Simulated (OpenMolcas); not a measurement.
# BH2O (SMILES B[O]): levels of theory compared

We compute a comparison of 6 runs (UHF/STO-3G, UB3LYP/STO-3G, UPBE/STO-3G, UPBE0/STO-3G, ROMP2/STO-3G, ROCCSD(T)/STO-3G) of BH2O. 

The calculation is run with OpenMolcas 26.06.

### 1 The system as given

BH2O: 4 atoms, total charge 0, spin state doublet. As SMILES, `B[O]`. The B1–H3 distance was set to 1.817 Å, away from the relaxed value. At this shape a bond of the SMILES string is far longer than usual.

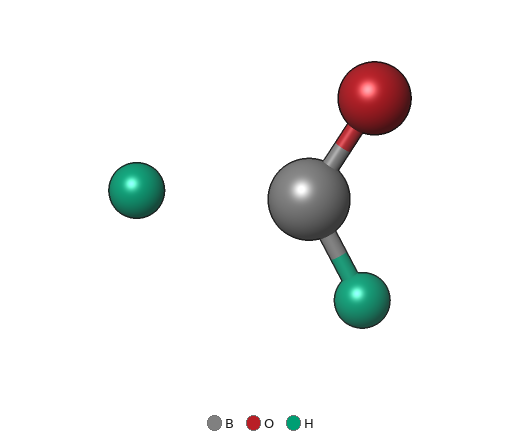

The structure, seen from a chosen angle (boron grey, oxygen red, hydrogen teal).

### 2 A single-point energy at UHF/STO-3G (run 1)

job.inp

```
&gateway
  baslib=$CurrDir
  basisset
  B.STO-3G....
  B1 0.524656 0.278404 -0.098451 angstrom
  End of Basis
  basisset
  O.STO-3G....
  O2 1.551056 -0.052096 0.593549 angstrom
  End of Basis
  basisset
  H.STO-3G....
  H3 -1.052600 -0.587700 0.151600 angstrom
  H4 0.609656 1.167204 -0.916951 angstrom
  End of Basis

&seward

&scf
  uhf
  spin=2
  thresholds=1e-10 1e-07 1e-07 1e-05
  prorbitals=1 1
```

The basis set STO-3G is read from a file made from the Basis Set Exchange's data (not shown).

The run is started by

```bash
$ export MOLCAS_MEM=1860
$ pymolcas job.inp > job.log
```

Output:

```text
--- Start Module: gateway ---
[...]
--- Stop Module: gateway /rc=_RC_ALL_IS_WELL_ ---
--- Start Module: seward ---
[...]
      Basis functions           12
--- Stop Module: seward /rc=_RC_ALL_IS_WELL_ ---
--- Start Module: scf ---
[...]
       Convergence after  20 Iterations
[...]
::    Total SCF energy                                -99.2794531996
[...]
      Total spin, S                                     0.6506294417
[...]
      Total electronic charge=   15.000000
      Total            charge=   -0.000000
[...]
      Dipole Moment (debye):
      Origin of the operator (angstrom)=    1.0386    0.0970    0.2632
                   X= -3.2091E-01               Y=  1.5299E-01               Z= -2.6383E-01           Total=  4.4271E-01
      Quadrupole Moment (debye*angstrom):
[...]
--- Stop Module: scf /rc=_RC_ALL_IS_WELL_ ---
[...]
```

Wall time 1.9 s (1 thread of Arm Neoverse V1, shared host); peak memory 0.37 GiB.

### 3 A single-point energy at UB3LYP/STO-3G (run 2)

job.inp

```
* BH2O Kohn-Sham DFT
&GATEWAY
BasLib=$CurrDir
BasisSet
B.STO-3G....
B1 0.524656 0.278404 -0.098451 angstrom
End of Basis
BasisSet
O.STO-3G....
O2 1.551056 -0.052096 0.593549 angstrom
End of Basis
BasisSet
H.STO-3G....
H3 -1.052600 -0.587700 0.151600 angstrom
H4 0.609656 1.167204 -0.916951 angstrom
End of Basis
&SEWARD
GridInput
Grid=UltraFine
End of Grid
&SCF
UHF
Spin=2
KSDFT=B3LYP
Thresholds=1e-10 1e-07 1e-07 1e-05
PrOrbitals=1 1
```

The basis set STO-3G is read from a file made from the Basis Set Exchange's data (not shown).

The run is started by

```bash
$ export MOLCAS_MEM=1860
$ pymolcas job.inp > job.log
```

Output:

```text
--- Start Module: gateway ---
[...]
--- Stop Module: gateway /rc=_RC_ALL_IS_WELL_ ---
--- Start Module: seward ---
[...]
      Basis functions           12
--- Stop Module: seward /rc=_RC_ALL_IS_WELL_ ---
--- Start Module: scf ---
[...]
       Convergence after  15 Iterations
[...]
::    Total KS-DFT energy                             -99.8174696051
[...]
      Total spin, S                                     0.5258285621
[...]
      Total electronic charge=   15.000000
      Total            charge=   -0.000000
[...]
      Dipole Moment (debye):
      Origin of the operator (angstrom)=    1.0386    0.0970    0.2632
                   X= -6.0744E-01               Y=  7.1162E-02               Z= -2.9059E-01           Total=  6.7712E-01
      Quadrupole Moment (debye*angstrom):
[...]
--- Stop Module: scf /rc=_RC_ALL_IS_WELL_ ---
[...]
```

Wall time 6 s (1 thread of Arm Neoverse V1, shared host); peak memory 0.37 GiB.

### 4 The energy at UPBE/STO-3G (run 3)

job.inp

```
* BH2O Kohn-Sham DFT
>>> EXPORT MOLCAS_PRINT=2

&gateway
  baslib
  $CurrDir
  basisset
  B.STO-3G....
  B1 0.524656 0.278404 -0.098451 angstrom
  End of Basis
  basisset
  O.STO-3G....
  O2 1.551056 -0.052096 0.593549 angstrom
  End of Basis
  basisset
  H.STO-3G....
  H3 -1.052600 -0.587700 0.151600 angstrom
  H4 0.609656 1.167204 -0.916951 angstrom
  End of Basis

&seward
  gridinput
  Grid=UltraFine
  End of Grid

&scf
  uhf
  spin
  2
  ksdft
  PBE
  thresholds
  1e-10 1e-07 1e-07 1e-05
  prorbitals
  1 1
```

The basis set STO-3G is read from a file made from the Basis Set Exchange's data (not shown).

The run is started by

```bash
$ export MOLCAS_MEM=1860
$ pymolcas job.inp > job.log
```

Output:

```text
--- Start Module: gateway ---
[...]
--- Stop Module: gateway /rc=_RC_ALL_IS_WELL_ ---
--- Start Module: seward ---
[...]
      Basis functions           12
--- Stop Module: seward /rc=_RC_ALL_IS_WELL_ ---
--- Start Module: scf ---
[...]
       Convergence after  14 Iterations
[...]
::    Total KS-DFT energy                             -99.6995146352
[...]
      Total spin, S                                     0.5128633536
[...]
      Total electronic charge=   15.000000
      Total            charge=   -0.000000
[...]
      Dipole Moment (debye):
      Origin of the operator (angstrom)=    1.0386    0.0970    0.2632
                   X= -6.5990E-01               Y=  3.3302E-02               Z= -2.7361E-01           Total=  7.1515E-01
      Quadrupole Moment (debye*angstrom):
[...]
--- Stop Module: scf /rc=_RC_ALL_IS_WELL_ ---
[...]
```

Wall time 5.1 s (1 thread of Arm Neoverse V1, shared host); peak memory 0.37 GiB.

Runs 4 to 5 aren't shown in full; the table further down has their settings and results.

### 5 A single-point energy at ROCCSD(T)/STO-3G (run 6)

job.inp

```
* BH2O CCSD(T)

&GATEWAY
 BasLib = $CurrDir
 BasisSet
 B.STO-3G....
 B1 0.524656 0.278404 -0.098451 angstrom
 End of Basis
 BasisSet
 O.STO-3G....
 O2 1.551056 -0.052096 0.593549 angstrom
 End of Basis
 BasisSet
 H.STO-3G....
 H3 -1.052600 -0.587700 0.151600 angstrom
 H4 0.609656 1.167204 -0.916951 angstrom
 End of Basis

&SEWARD

&SCF
 UHF
 Spin = 2
 Thresholds = 1e-10 1e-07 1e-07 1e-05
 PrOrbitals = 1 1

&RASSCF
 FileOrb = $Project.UnaOrb
 Spin = 2
 Nactel = 1 0 0
 Inactive = 7
 Ras2 = 1
 OutOrbitals = Canonical
 OrbListing = Nothing

&MOTRA
 JobIph
 Frozen = 2

&CCSDT
 CCT
 Triples = 3
 Iterations = 80
 Accuracy = 1e-08
 Extrapolation = 5 4
```

The basis set STO-3G is read from a file made from the Basis Set Exchange's data (not shown).

The run is started by

```bash
$ export MOLCAS_MEM=1860
$ pymolcas job.inp > job.log
```

Output:

```text
--- Start Module: gateway ---
[...]
--- Stop Module: gateway /rc=_RC_ALL_IS_WELL_ ---
[...]
      Basis functions           12
[...]
       Convergence after  20 Iterations
[...]
::    Total SCF energy                                -99.2794531996
[...]
      Total spin, S                                     0.6506294417
[...]
      Number of active orbitals                  1
[...]
      Spin quantum number                      0.5
[...]
      Active orbitals                            1
[...]
      Number of CSFs                             1
[...]
      Number of root(s) required                 1
[...]
      Convergence after 14 iterations
[...]
      printout of CI-coefficients larger than  0.05 for root  1
      energy=     -99.253552
      conf/sym  1     Coeff  Weight
             1  u   1.00000 1.00000
      Natural orbitals and occupation numbers for root  1
      sym 1:   1.000000
      ************************************************************************************************************************
      *                                                    Final results                                                     *
[...]
::    RASSCF root number  1 Total energy:    -99.25355196
[...]
      Total electronic charge=   15.000000
      Total            charge=   -0.000000
[...]
      Dipole Moment (debye):
      Origin of the operator (angstrom)=    1.0386    0.0970    0.2632
                   X=  6.6926E-02               Y=  2.3617E-01               Z= -2.0124E-01           Total=  3.1742E-01
      Quadrupole Moment (debye*angstrom):
[...]
--- Start Module: motra ---
[...]
      *** WARNING: Default frozen orbitals is overwritten by user input.
      *** Default values:   2
[...]
--- Stop Module: motra /rc=_RC_ALL_IS_WELL_ ---
--- Start Module: ccsdt ---
[...]
      Convergence after                    27  Iterations
      Total energy (diff) :     -99.39821496      -0.00000000
[...]
 METHOD                       : CCSD+T(CCSD)+<T3(1)WT1>+<T3(1)UT2> = CCSD(T)
[...]
       CCSD     =       -99.3982149641640
[...]
--- Stop Module: ccsdt /rc=_RC_ALL_IS_WELL_ ---
[...]
```

Run time: 2.8 s. Hardware: 1 thread of Arm Neoverse V1, shared host; peak memory 0.37 GiB.

### 6 All runs side by side

| run | level | integration grid | frozen core orbitals | energy (Eh) | dipole moment (D) | HOMO energy (eV) | LUMO energy (eV) | wall time |
| --- | --- | --- | --- | --- | --- | --- | --- | --- |
| 1 | UHF/STO-3G | – | – | -99.279453 | 0.44 | -9.95 | 6.20 | 1.9 s |
| 2 | UB3LYP/STO-3G | UltraFine | – | -99.817470 | 0.68 | -6.22 | -1.54 | 6 s |
| 3 | UPBE/STO-3G | UltraFine | – | -99.699515 | 0.72 | -4.75 | -2.54 | 5.1 s |
| 4 | UPBE0/STO-3G | UltraFine | – | -99.703616 | 0.72 | -6.52 | -1.09 | 5.4 s |
| 5 | ROMP2/STO-3G | – | 2 | -99.346978 | – | – | – | 2.7 s |
| 6 | ROCCSD(T)/STO-3G | – | 2 | -99.404192 | – | – | – | 2.8 s |

### 7 Results

| quantity | value |
| --- | --- |
| run 6: total energy | -99.40419 Eh |
| run 6: (T) correction | -5.98 mEh |

What this shows: Over runs 1, 2, 3, 4 the dipole moment (its size) runs from 0.44 D (UHF/STO-3G) to 0.72 D (UPBE0/STO-3G). Totals of different functionals can't be ranked against each other. In runs 1, 2, 3, 4, 5, 6 the basis is minimal, so the values are rough. Spin contamination of the reference: run 1 ⟨S²⟩ = 1.07. All runs together took 24 s, the longest 6 s.
